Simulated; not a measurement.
CH3F3Si: geometry relaxation

CH3F3Si, SMILES C[Si](F)(F)F, computed with HF/pcseg-2, RHF.

The geometry comes from this level: PBE0-D4/def2-TZVP. Figures and captions count atoms from 1; the log counts them from 0 in places.

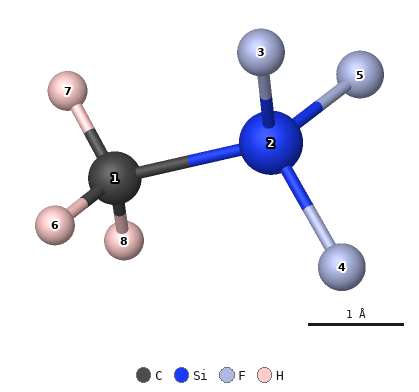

The input geometry (ball-and-stick view, seen at a tilt; atoms are numbered from 1 in the order of the input).

**Input file**
```yaml
crystal:
  periodic: [false, false, false]
  atoms:
    - {symbol: C, position_ang: [-0.805300, -0.182700, 0.524000]}
    - {symbol: Si, position_ang: [0.702800, 0.141500, -0.456400]}
    - {symbol: F, position_ang: [1.973400, -0.547200, 0.179200]}
    - {symbol: F, position_ang: [0.569400, -0.403000, -1.932400]}
    - {symbol: F, position_ang: [1.014000, 1.686000, -0.557800]}
    - {symbol: H, position_ang: [-1.002200, -1.255200, 0.579500]}
    - {symbol: H, position_ang: [-0.690300, 0.199900, 1.540100]}
    - {symbol: H, position_ang: [-1.669800, 0.303700, 0.067900]}
basis:
  gaussian: {orbitals: pcseg-2}
hamiltonian: {xc: hf}
relax: {f_tol: 0.002}
```

Hardware: 1 thread of Intel Xeon (Sapphire Rapids), 16 GiB of memory available, shared host.

Run as:
```bash
dft run in.yaml --threads 1 --pin off --max-ram 3480MiB --events-out events.jsonl --progress --plain --runs-dir runs
```

**Output**
```
The last accepted step is kept in runs//last_step.txt (removed where the run ends without a failure and the disk answers)
Functional definition: HF
  name "HF"
  exchange = exact_x
  correlation = 0
1284 factors; their error is unknown
mean field evaluation 1: about -17064.7623 eV, gradient 4.5e1 eV
mean field evaluation 2: about -17067.3007 eV, gradient 2.4e1 eV
mean field evaluation 4: about -17068.1028 eV, gradient 8.3e-1 eV
mean field evaluation 8: about -17068.4155 eV, gradient 4.4e-1 eV
mean field -17068.41566398 eV, -627.2527062637 hartree, gradient 8.1e-6 eV, S^2 0.000000; 0 other end points of the search recorded, 0 dependent functions left out
the calculation of the forces begins
reference -17068.41566398 eV, -627.2527062637 hartree; 25, 25 occupied and 171, 171 virtual orbitals, 1284 factors
relax step   1: F+E_penalty+E_count = -17068.41566398 eV  Δ(F+E_penalty+E_count) = +0.000e0 eV  max|allowed force component| = 1.014e0 eV/Å  Δτ_max = 0.0000 Å  (31 SCF iters, accepted)
these checks for a lower state are left out or cut short: starts, cluster_reference, orbital_swaps, neighbouring_geometries, increment
1284 factors; their error is unknown
mean field evaluation 16: about -17068.1354 eV, gradient 2.7e-3 eV
mean field -17068.44624904 eV, -627.2538302439 hartree, gradient 8.6e-6 eV, S^2 0.000000; 0 other end points of the search recorded, 0 dependent functions left out
the calculation of the forces begins
reference -17068.44624904 eV, -627.2538302439 hartree; 25, 25 occupied and 171, 171 virtual orbitals, 1284 factors
relax step   2: F+E_penalty+E_count = -17068.44624904 eV  Δ(F+E_penalty+E_count) = -3.059e-2 eV  max|allowed force component| = 5.643e-1 eV/Å  Δτ_max = 0.0112 Å  (28 SCF iters, accepted)
these checks for a lower state are left out or cut short: starts, cluster_reference, orbital_swaps, neighbouring_geometries, increment
1284 factors; their error is unknown
mean field -17068.45715962 eV, -627.2542312003 hartree, gradient 8.8e-6 eV, S^2 0.000000; 0 other end points of the search recorded, 0 dependent functions left out
the calculation of the forces begins
reference -17068.45715962 eV, -627.2542312003 hartree; 25, 25 occupied and 171, 171 virtual orbitals, 1284 factors
relax step   3: F+E_penalty+E_count = -17068.45715962 eV  Δ(F+E_penalty+E_count) = -1.091e-2 eV  max|allowed force component| = 1.461e-1 eV/Å  Δτ_max = 0.0119 Å  (28 SCF iters, accepted)
these checks for a lower state are left out or cut short: starts, cluster_reference, orbital_swaps, neighbouring_geometries, increment
1284 factors; their error is unknown
mean field evaluation 32: about -17068.4579 eV, gradient 8.8e-6 eV
mean field -17068.45787077 eV, -627.2542573343 hartree, gradient 8.8e-6 eV, S^2 0.000000; 0 other end points of the search recorded, 0 dependent functions left out
the calculation of the forces begins
reference -17068.45787077 eV, -627.2542573343 hartree; 25, 25 occupied and 171, 171 virtual orbitals, 1284 factors
relax step   4: F+E_penalty+E_count = -17068.45787077 eV  Δ(F+E_penalty+E_count) = -7.111e-4 eV  max|allowed force component| = 9.055e-2 eV/Å  Δτ_max = 0.0057 Å  (28 SCF iters, accepted)
these checks for a lower state are left out or cut short: starts, cluster_reference, orbital_swaps, neighbouring_geometries, increment
1284 factors; their error is unknown
mean field -17068.45804385 eV, -627.2542636949 hartree, gradient 8.8e-6 eV, S^2 0.000000; 0 other end points of the search recorded, 0 dependent functions left out
the calculation of the forces begins
reference -17068.45804385 eV, -627.2542636949 hartree; 25, 25 occupied and 171, 171 virtual orbitals, 1284 factors
relax step   5: F+E_penalty+E_count = -17068.45804385 eV  Δ(F+E_penalty+E_count) = -1.731e-4 eV  max|allowed force component| = 3.965e-2 eV/Å  Δτ_max = 0.0033 Å  (28 SCF iters, accepted)
these checks for a lower state are left out or cut short: starts, cluster_reference, orbital_swaps, neighbouring_geometries, increment
1284 factors; their error is unknown
mean field -17068.45809694 eV, -627.2542656461 hartree, gradient 8.8e-6 eV, S^2 0.000000; 0 other end points of the search recorded, 0 dependent functions left out
the calculation of the forces begins
reference -17068.45809694 eV, -627.2542656461 hartree; 25, 25 occupied and 171, 171 virtual orbitals, 1284 factors
relax step   6: F+E_penalty+E_count = -17068.45809694 eV  Δ(F+E_penalty+E_count) = -5.309e-5 eV  max|allowed force component| = 6.205e-3 eV/Å  Δτ_max = 0.0019 Å  (28 SCF iters, accepted)
these checks for a lower state are left out or cut short: starts, cluster_reference, orbital_swaps, neighbouring_geometries, increment
1284 factors; their error is unknown
mean field -17068.45810042 eV, -627.2542657739 hartree, gradient 8.8e-6 eV, S^2 0.000000; 0 other end points of the search recorded, 0 dependent functions left out
the calculation of the forces begins
reference -17068.45810042 eV, -627.2542657739 hartree; 25, 25 occupied and 171, 171 virtual orbitals, 1284 factors
relax step   7: F+E_penalty+E_count = -17068.45810042 eV  Δ(F+E_penalty+E_count) = -3.477e-6 eV  max|allowed force component| = 9.114e-5 eV/Å  Δτ_max = 0.0005 Å  (28 SCF iters, accepted)
1284 factors; their error is unknown
mean field evaluation 64: about -17068.4579 eV, gradient 4.4e-1 eV
```

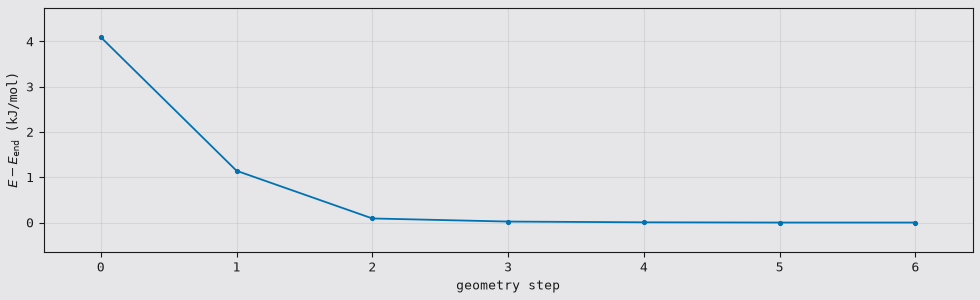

Progress of the relaxation, step by step (the first geometry is step 0 here and step 1 in the log).

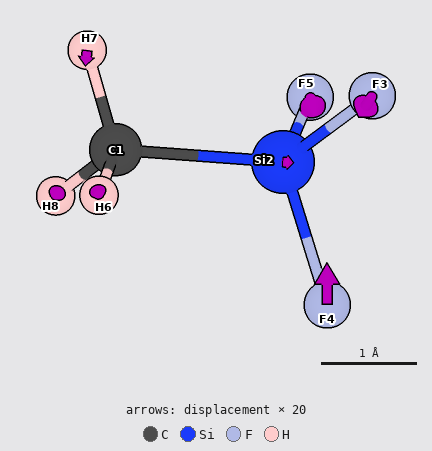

The starting structure with the displacements as pink arrows, magnified 20 times (ball-and-stick view, seen at a tilt). The two geometries are laid on each other by the best rigid fit. The largest moves after the best rigid fit, 0.023 Å, are those of F3, F4 and F5. By element the largest moves are F 0.023 Å, H 0.009 Å, Si 0.006 Å, C 0.001 Å. Distances before and after: Si2–F3 1.579 → 1.555 Å, C1–H6 1.092 → 1.083 Å, C1–Si2 1.828 → 1.835 Å. Over 6 geometry steps the energy falls by 4.09 kJ/mol. The largest force component goes from 1 to under 0.0001 eV/Å. (Atoms are counted from 1 in the order of the input.)

```
mean field -17068.45810042 eV, -627.2542657739 hartree, gradient 8.8e-6 eV, S^2 0.000000; 1 other end points of the search recorded, 0 dependent functions left out
the calculation of the forces begins
reference -17068.45810042 eV, -627.2542657739 hartree; 25, 25 occupied and 171, 171 virtual orbitals, 1284 factors
Total energy: -17068.45810042 eV, -627.2542657739 hartree
Atom 0 at    -0.805908    -0.182846     0.524458 Å, force    -0.000033    -0.000005     0.000026 eV/Å
Atom 1 at     0.707995     0.142599    -0.459825 Å, force     0.000024     0.000019    -0.000011 eV/Å
Atom 2 at     1.959669    -0.535640     0.165068 Å, force    -0.000026    -0.000055     0.000005 eV/Å
Atom 3 at     0.577453    -0.392708    -1.913646 Å, force    -0.000058     0.000012     0.000005 eV/Å
Atom 4 at     1.015648     1.663301    -0.559832 Å, force    -0.000002     0.000018     0.000044 eV/Å
Atom 5 at    -1.002932    -1.246598     0.581502 Å, force     0.000072    -0.000047     0.000007 eV/Å
Atom 6 at    -0.694530     0.196672     1.533022 Å, force     0.000027     0.000073     0.000016 eV/Å
Atom 7 at    -1.665396     0.298220     0.073352 Å, force    -0.000004    -0.000015    -0.000091 eV/Å
Dipole moment:    -0.408197    -0.087754     0.265392 e Å
```

**Trajectory as extended XYZ (Å, eV, eV/Å), 7 frames, from step=1 to step=7**
```
8
Properties=species:S:1:pos:R:3:forces:R:3 step=1 energy=-17068.41566
C    -0.8053   -0.1827    0.5240   -0.3101  -0.0684   0.2042
Si    0.7028    0.1415   -0.4564    0.9286   0.1976  -0.6059
F     1.9734   -0.5472    0.1792   -0.8037   0.4644  -0.4456
F     0.5694   -0.4030   -1.9324    0.1267   0.3696   0.9539
F     1.0140    1.6860   -0.5578   -0.1677  -1.0137   0.0423
H    -1.0022   -1.2552    0.5795    0.0423   0.3034  -0.0071
H    -0.6903    0.1999    1.5401   -0.0474  -0.1116  -0.2806
H    -1.6698    0.3037    0.0679    0.2313  -0.1413   0.1388
8
Properties=species:S:1:pos:R:3:forces:R:3 step=2 energy=-17068.44625
C    -0.8060   -0.1829    0.5245   -0.1136  -0.0250   0.0748
Si    0.7042    0.1418   -0.4573    0.5621   0.1197  -0.3666
F     1.9676   -0.5411    0.1717   -0.4588   0.2542  -0.2380
F     0.5744   -0.3979   -1.9237    0.0565   0.2019   0.5375
F     1.0157    1.6750   -0.5596   -0.1065  -0.5644   0.0322
H    -1.0034   -1.2485    0.5809    0.0126   0.0703  -0.0035
H    -0.6938    0.1969    1.5350   -0.0080  -0.0249  -0.0664
H    -1.6666    0.2998    0.0726    0.0558  -0.0319   0.0299
8
Properties=species:S:1:pos:R:3:forces:R:3 step=3 energy=-17068.45716
C    -0.8079   -0.1833    0.5257    0.1461   0.0314  -0.0951
Si    0.7084    0.1427   -0.4601   -0.1141  -0.0244   0.0742
F     1.9568   -0.5373    0.1688    0.0240   0.0102  -0.0236
F     0.5729   -0.3944   -1.9125    0.0316   0.0096  -0.0121
F     1.0115    1.6642   -0.5572    0.0292  -0.0017  -0.0195
H    -0.9983   -1.2482    0.5781   -0.0406   0.0061   0.0276
H    -0.6890    0.1986    1.5323   -0.0452  -0.0148   0.0136
H    -1.6623    0.3007    0.0689   -0.0311  -0.0164   0.0349
8
Properties=species:S:1:pos:R:3:forces:R:3 step=4 energy=-17068.45787
C    -0.8032   -0.1823    0.5227   -0.0906  -0.0193   0.0590
Si    0.7076    0.1425   -0.4596    0.0252   0.0052  -0.0165
F     1.9578   -0.5363    0.1668    0.0191  -0.0008  -0.0050
F     0.5752   -0.3935   -1.9126    0.0120   0.0000  -0.0158
F     1.0134    1.6633   -0.5585    0.0143   0.0107  -0.0087
H    -1.0017   -1.2459    0.5805    0.0064   0.0045  -0.0039
H    -0.6933    0.1967    1.5319    0.0053   0.0001  -0.0068
H    -1.6638    0.2984    0.0728    0.0083  -0.0003  -0.0024
8
Properties=species:S:1:pos:R:3:forces:R:3 step=5 energy=-17068.45804
C    -0.8060   -0.1829    0.5245   -0.0037  -0.0010   0.0022
Si    0.7067    0.1423   -0.4590    0.0397   0.0087  -0.0257
F     1.9589   -0.5355    0.1653   -0.0013  -0.0025   0.0040
F     0.5770   -0.3928   -1.9130   -0.0045  -0.0021  -0.0005
F     1.0150    1.6629   -0.5595   -0.0034   0.0025   0.0024
H    -1.0019   -1.2467    0.5807   -0.0087  -0.0029   0.0057
H    -0.6932    0.1970    1.5326   -0.0085  -0.0013   0.0068
H    -1.6645    0.2987    0.0725   -0.0095  -0.0013   0.0050
8
Properties=species:S:1:pos:R:3:forces:R:3 step=6 energy=-17068.45810
C    -0.8059   -0.1829    0.5245    0.0013   0.0003  -0.0008
Si    0.7082    0.1426   -0.4600   -0.0062  -0.0013   0.0041
F     1.9599   -0.5355    0.1649    0.0000  -0.0005   0.0007
F     0.5778   -0.3927   -1.9138   -0.0007  -0.0004  -0.0004
F     1.0159    1.6633   -0.5601   -0.0004   0.0006   0.0004
H    -1.0033   -1.2465    0.5817    0.0023  -0.0014  -0.0015
H    -0.6949    0.1965    1.5331    0.0027   0.0013   0.0001
H    -1.6656    0.2981    0.0737    0.0010   0.0014  -0.0025
8
Properties=species:S:1:pos:R:3:forces:R:3 step=7 energy=-17068.45810
C    -0.8059   -0.1828    0.5245    0.0000   0.0000   0.0000
Si    0.7080    0.1426   -0.4598    0.0000   0.0000   0.0000
F     1.9597   -0.5356    0.1651    0.0000  -0.0001   0.0000
F     0.5775   -0.3927   -1.9136   -0.0001   0.0000   0.0000
F     1.0156    1.6633   -0.5598    0.0000   0.0000   0.0000
H    -1.0029   -1.2466    0.5815    0.0001   0.0000   0.0000
H    -0.6945    0.1967    1.5330    0.0000   0.0001   0.0000
H    -1.6654    0.2982    0.0734    0.0000   0.0000  -0.0001
```

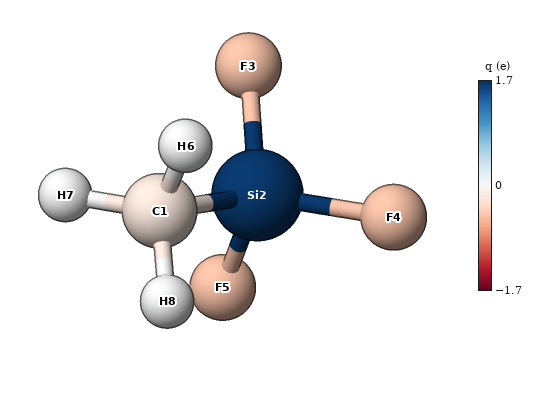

Mulliken charges, as the colour of each atom (ball-and-stick view, seen at an oblique angle; atoms are numbered from 1 in the order of the input). By element: C −0.18, Si +1.62, F −0.49 and H +0.01 e.

**Key numbers**

```csv
quantity,value
outcome,converged
total energy,−627.254266 hartree
basis functions,196
largest force,0.000 eV/Å
SCF solution under orbital rotations,stable
dipole moment,2.38 D
wall time,29 s
peak memory,0.48 GiB
```
